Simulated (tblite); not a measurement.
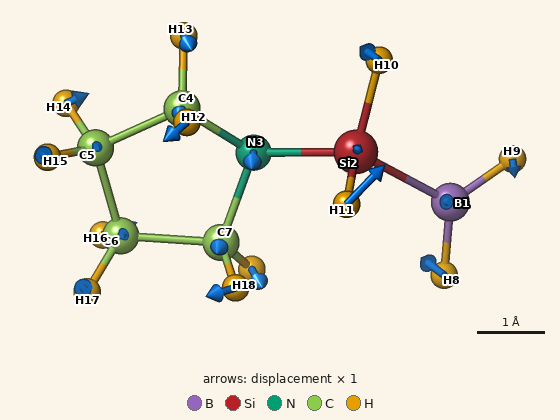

This is a relaxation of C4H12BNSi. The starting structure is drawn; blue arrows show the displacements, at their true length. The two geometries are superimposed by the best rigid fit.

The picture is a ball-and-stick view, seen at a tilt.

The calculation used GFN2-xTB geometry optimisation, gas phase (tblite 0.8.0). 

**Which element moves most?**

Hydrogen: up to 0.85 Å, against 0.56 Å for nitrogen.

**What did the optimiser do to the structure, and how much energy did it gain?**

An H atom moves most after the best rigid fit: 0.85 Å. By element the largest moves are H 0.85 Å, N 0.56 Å, C 0.40 Å, B 0.30 Å, Si 0.16 Å. Some distances before and after: N–Si 1.789 → 1.721 Å, C–H 1.129 → 1.100 Å, C–N 1.462 → 1.441 Å, C–C 1.517 → 1.538 Å. Bond angles that change, for instance: Si–N–C 112.6° → 126.5°, Si–N–C 112.6° → 124.5°, N–Si–H 109.6° → 101.8°. Among other motions, torsion angles change about B–Si by about 50°. The energy falls by 10.1 kcal/mol in 122 geometry steps. The run took 1.4 s on 1 thread of Arm Neoverse N1 (shared host).
